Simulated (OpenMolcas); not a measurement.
# CH2O3 (carbonic acid) at O3LYP/jul-cc-pV(D+d)Z

What is the electrostatic solvation energy at fixed shape (PCM, tetrahydrofuran) of CH2O3 (carbonic acid) at O3LYP/jul-cc-pV(D+d)Z? 

The calculation is run with OpenMolcas 26.06.

## Step 1: The molecule

CH2O3 has 6 atoms, charge 0, and is taken as a singlet. SMILES: `O=C(O)O`. Geometry: relaxed at GFN2-xTB.

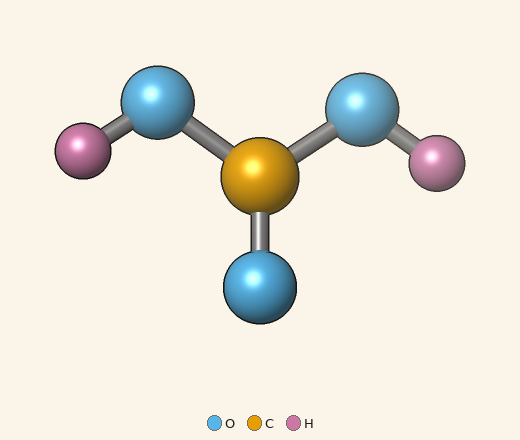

The structure, seen from a chosen angle (oxygen blue, carbon amber, hydrogen pink).

## Step 2: Energy and gradient at O3LYP/jul-cc-pV(D+d)Z

The input, job.input:

```
&GATEWAY
 BasLib=$CurrDir
 Coord
 6
 angstrom
 O       -0.656180      -0.865160       0.751250
 C       -0.061520      -0.081080       0.070670
 O        1.239380      -0.135710      -0.192980
 O       -0.606350       0.970330      -0.531760
 H        1.639060      -0.901130       0.244550
 H       -1.554380       1.012750      -0.341740
 Basis=jul-cc-pVDpdZ
 Group=NoSym

&SEWARD

&SCF
 KSDFT=O3LYP
 PrOrbitals=1 2

&ALASKA
```

The basis set jul-cc-pV(D+d)Z is read from a file made from the Basis Set Exchange's data (not shown).

Run with:

```sh
$ export MOLCAS_MEM=1860
$ pymolcas job.input > job.log
```

What it wrote (excerpt; [...] marks lines left out):

```text
--- Start Module: gateway ---
[...]
       Convergence after  14 Iterations
[...]
      Dipole Moment (debye):
[... 18 lines left out ...]
                       available to each process: 1.9 GB of memory, 1 thread
[...]
 *              Molecular gradients               *
 **************************************************
  Irreducible representation: a
 ------------------------------------------------------------------------------------------
                              X                       Y                       Z
 ------------------------------------------------------------------------------------------
  O1                1.55198014548148E-02    2.04203007846502E-02   -1.77774711710423E-02
  C2                1.36984635350079E-03    1.69462151359090E-03   -1.38441069924511E-03
  O3               -1.81785860076698E-02   -8.65526510678727E-03    1.01764713073749E-02
  O4               -2.43226968607546E-03   -1.81336036724389E-02    1.30955148070413E-02
  H5                8.41401737746317E-03   -1.64883262415394E-03   -8.11722892770650E-04
  H6               -4.69280949191919E-03    6.32277910509704E-03   -3.29838135131860E-03
 ------------------------------------------------------------------------------------------
--- Stop Module: alaska /rc=_RC_ALL_IS_WELL_ ---
[...]
```

Wall time 14 s (1 thread of Intel Xeon 6975P-C (Granite Rapids), shared host); peak memory 0.57 GiB.

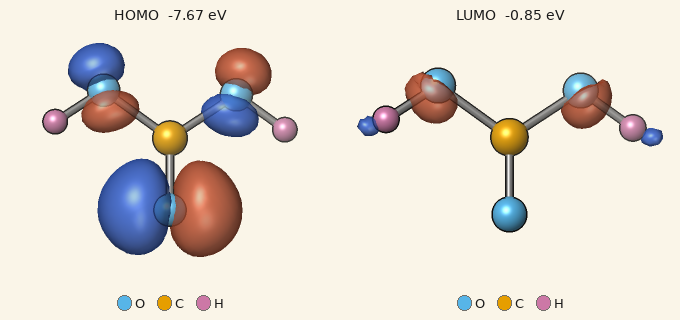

Frontier orbitals of this run, surfaces at ±0.2 Å^-3/2.

## Step 3: Energy and gradient at O3LYP/jul-cc-pV(D+d)Z (PCM tetrahydrofuran)

The input, job.input:

```
* CH2O3 Kohn-Sham DFT
>>> EXPORT MOLCAS_PRINT=2

&GATEWAY
 BASLIB = $CurrDir
 COORD
 6
 angstrom
 O       -0.656180      -0.865160       0.751250
 C       -0.061520      -0.081080       0.070670
 O        1.239380      -0.135710      -0.192980
 O       -0.606350       0.970330      -0.531760
 H        1.639060      -0.901130       0.244550
 H       -1.554380       1.012750      -0.341740
 BASIS = jul-cc-pVDpdZ
 GROUP = NoSym
 RF-INPUT
 PCM-Model
 Solvent=tetrahydrofuran
 End of RF-Input

&SEWARD

&SCF
 KSDFT = O3LYP
 PRORBITALS = 1 2

&ALASKA
```

The basis set jul-cc-pV(D+d)Z is read from a file made from the Basis Set Exchange's data (not shown).

Run with:

```sh
$ export MOLCAS_MEM=1860
$ pymolcas job.input > job.log
```

What it wrote (excerpt; [...] marks lines left out):

```text
--- Start Module: gateway ---
[...]
       Convergence after  14 Iterations
[...]
      Dipole Moment (debye):
[... 18 lines left out ...]
                       available to each process: 1.9 GB of memory, 1 thread
[...]
 *              Molecular gradients               *
 **************************************************
  Irreducible representation: a
 ------------------------------------------------------------------------------------------
                              X                       Y                       Z
 ------------------------------------------------------------------------------------------
  O1                1.87663253301782E-02    2.47346436030895E-02   -2.15311993261409E-02
  C2               -5.66760850215120E-03   -7.60634728242993E-03    6.68965856165538E-03
  O3               -8.96022008076969E-03   -1.46190687148064E-02    1.21662499215356E-02
  O4               -1.23055959838951E-02   -1.27325304685524E-02    1.16151681939698E-02
  H5                1.10316016288659E-03    7.42232313077551E-03   -5.76219977297443E-03
  H6                7.62110748283540E-03    3.81747252229903E-03   -4.40947097281297E-03
 ------------------------------------------------------------------------------------------
--- Stop Module: alaska /rc=_RC_ALL_IS_WELL_ ---
[...]
```

Run time: 16 s. Hardware: 1 thread of Intel Xeon 6975P-C (Granite Rapids), shared host; peak memory 0.57 GiB.

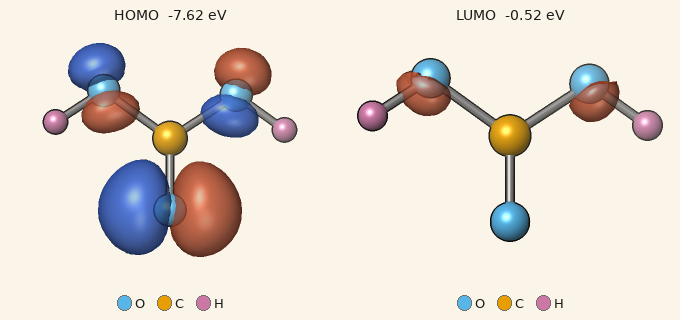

Frontier orbitals of this run, surfaces at ±0.2 Å^-3/2.

## Step 4: Outcome

At O3LYP/jul-cc-pV(D+d)Z:

```
                                        quantity          value
                         gas phase: total energy  -264.97124 Eh
                        gas phase: dipole moment         0.42 D
                          gas phase: HOMO energy       -7.67 eV
                          gas phase: LUMO energy       -0.85 eV
                        gas phase: HOMO–LUMO gap        6.82 eV
             gas phase: largest force on an atom     1.605 eV/Å
              PCM, tetrahydrofuran: total energy  -264.98762 Eh
             PCM, tetrahydrofuran: dipole moment         0.48 D
               PCM, tetrahydrofuran: HOMO energy       -7.62 eV
               PCM, tetrahydrofuran: LUMO energy       -0.52 eV
             PCM, tetrahydrofuran: HOMO–LUMO gap        7.10 eV
  PCM, tetrahydrofuran: largest force on an atom     1.943 eV/Å
energy change from gas to solvent at fixed shape      -0.446 eV
```

What this shows: The solvent model (PCM, tetrahydrofuran) lowers the energy by 0.45 eV (−43.0 kJ/mol) at the same shape. It holds the electrostatic part alone, without cavity or dispersion terms. The largest force (PCM, tetrahydrofuran) is 1.94 eV/Å: the shape isn't a stationary point for this species at this level. The largest force (gas phase) is 1.60 eV/Å: the shape isn't a stationary point for this species at this level. Mulliken charges (PCM, tetrahydrofuran) run from -0.56 on O1 to +1.08 on C2; they depend strongly on the basis.
